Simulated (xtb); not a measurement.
**CH2Se (methaneselone): GFN1-xTB**

We compute a geometry optimisation of CH2Se (methaneselone). 

Program for the calculation: xtb 6.7.1 later snapshot.

5 further runs of the same task are left out: 5 set aside as unsound or not needed.

## Step 1: The system as given

CH2Se has 4 atoms, charge 0, and is taken as a singlet. As SMILES, `C=[Se]`. All atoms were displaced at random from a relaxed shape. The run starts from this shape.

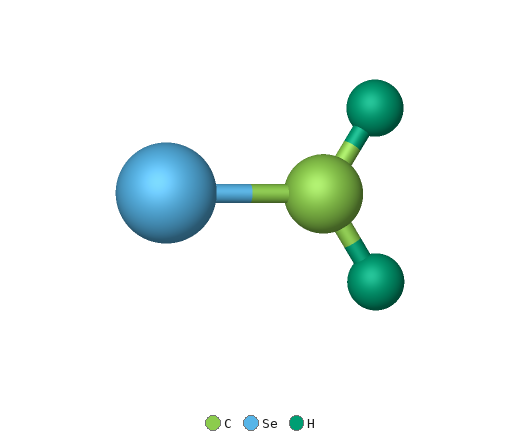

Viewed from a chosen angle; carbon green, selenium blue, hydrogen teal.

## Step 2: A geometry optimisation at GFN1-xTB

xcontrol

```
$chrg 0
$spin 0
$end
```

input.xyz

```xyz
4
CH2Se
C     -0.16228000    -0.01419000    -0.04391000
Se     1.35956000     0.25898000     0.70785000
H     -0.64161000    -0.97596000    -0.04037000
H     -0.67716000     0.76718000    -0.59844000
```

Run with:

```console
xtb input.xyz --gfn 1 --opt lax -I xcontrol --parallel 1 > xtb.out 2> xtb.err
```

The program printed:

```text
* xtb version 6.7.1
[...]
          :  # basis functions                  18          :
[...]
          :  # electrons                        12          :
[...]
          :  Hamiltonian                  GFN1-xTB          :
[...]
          :  net charge                          0          :
          :  unpaired electrons                  0          :
[...]
   *** convergence criteria satisfied after 10 iterations ***
[...]
   *** GEOMETRY OPTIMIZATION CONVERGED AFTER 6 ITERATIONS ***
[...]
   *** convergence criteria satisfied after 3 iterations ***
[...]
         ::                     SUMMARY                     ::
         :::::::::::::::::::::::::::::::::::::::::::::::::::::
         :: total energy              -6.467497619064 Eh    ::
         :: gradient norm              0.000173951898 Eh/a0 ::
         :: HOMO-LUMO gap              1.655242904701 eV    ::
         ::.................................................::
         :: SCC energy                -6.521574290598 Eh    ::
         :: -> electrostatic           0.000183840226 Eh    ::
         :: repulsion energy           0.054808136749 Eh    ::
         :: dispersion energy         -0.000731465215 Eh    ::
         :: halogen bond corr.         0.000000000000 Eh    ::
         :: add. restraining           0.000000000000 Eh    ::
         :: total charge               0.000000000000 e     ::
         :::::::::::::::::::::::::::::::::::::::::::::::::::::
[...]
         6        2.0000           -0.3709590             -10.0943 (HOMO)
         7                         -0.3101300              -8.4391 (LUMO)
[...]
     #   Z sym  total        # sym  WBO       # sym  WBO       # sym  WBO
 ---------------------------------------------------------------------------
     1   6      3.981 --     2      1.988     3      0.997     4      0.997
     2  34      2.011 --     1      1.988
     3   1      1.016 --     1      0.997
     4   1      1.016 --     1      0.997
 ---------------------------------------------------------------------------
[...]
          | TOTAL ENERGY               -6.467497619064 Eh   |
          | GRADIENT NORM               0.000173951898 Eh/α |
          | HOMO-LUMO GAP               1.655242904701 eV   |
           -------------------------------------------------
[...]
```

Standard error:

```text
normal termination of xtb
```

Wall time 0.035 s (1 thread of Arm Neoverse V1, shared host).

Step by step:

| step | energy from the first frame kept (eV) |
| --- | --- |
| 0 | 0.0000 |
| 1 | 0.0548 |
| 2 | -0.0044 |
| 3 | -0.0294 |
| 4 | -0.0313 |
| 5 | -0.0314 |

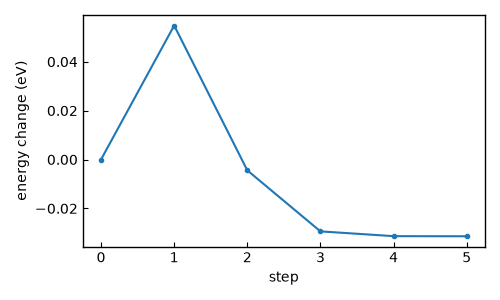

Energy along the run.

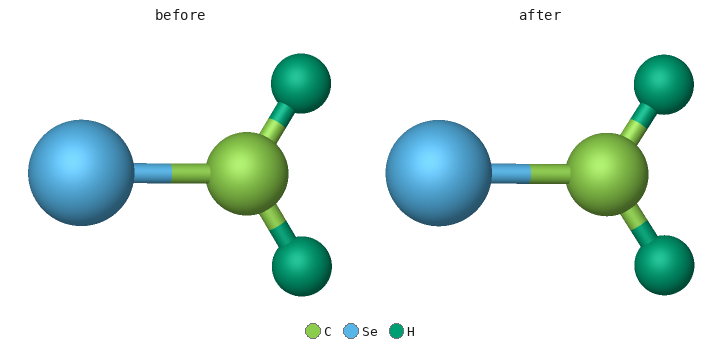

Before and after, at one scale.

After the run. Bond lengths: C1–Se2 1.751 Å, C1–H3 1.083 Å, C1–H4 1.083 Å. Angles: Se2–C1–H3 123.5°, Se2–C1–H4 123.4°, H3–C1–H4 113.1°.

## Step 3: What came out

At GFN1-xTB:

| quantity | value |
| --- | --- |
| total energy at the end | -6.46750 Eh |
| dipole moment | 0.46 D |
| HOMO energy | -10.09 eV |
| LUMO energy | -8.44 eV |
| HOMO–LUMO gap | 1.66 eV |
| dispersion energy | -1.92 kJ/mol |

What this shows: At the final geometry: Bond lengths: C1–Se2 1.751 Å, C1–H3 1.083 Å, C1–H4 1.083 Å. Angles: Se2–C1–H3 123.5°, Se2–C1–H4 123.4°, H3–C1–H4 113.1°. The optimisation took 6 steps and changed the energy by -0.031 eV.
